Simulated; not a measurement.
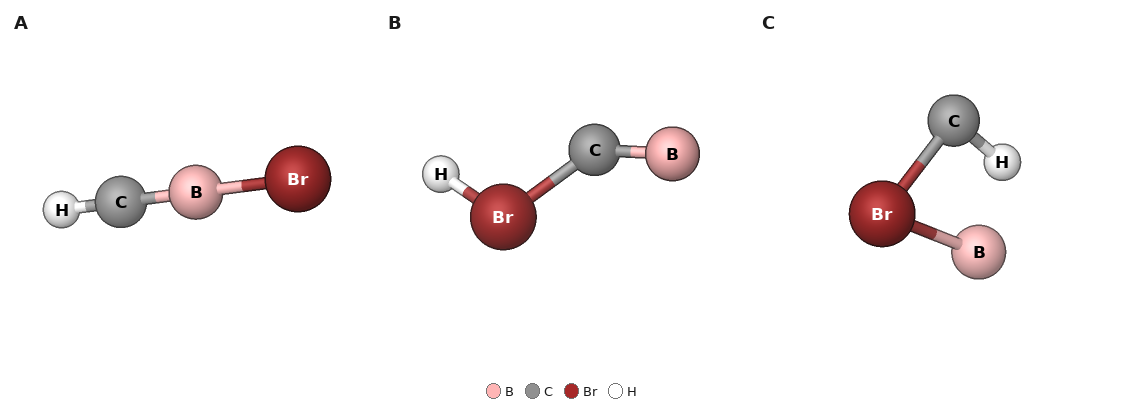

3 stationary structures of one formula. Charge 0, doublet. Geometries: PBE0-D4/def2-TZVP. Electronic energies: ωB97M-V/def2-TZVPP, without zero-point energy. No frequency run is at hand to confirm each as a minimum.

Question: Which is lowest in energy, and by how much?

Answer: A is lowest (C∞v); C lies 5.073 eV above it (Cs), B lies 5.371 eV above it (Cs).

Cost: 3 timed runs behind this (wB97M-V/def2-TZVPP; inputs of 4 atoms) took 11 to 93 s of wall time each, on 2 threads of Arm Neoverse V2. The hosts were shared, so the times are rough. The program was a development build.
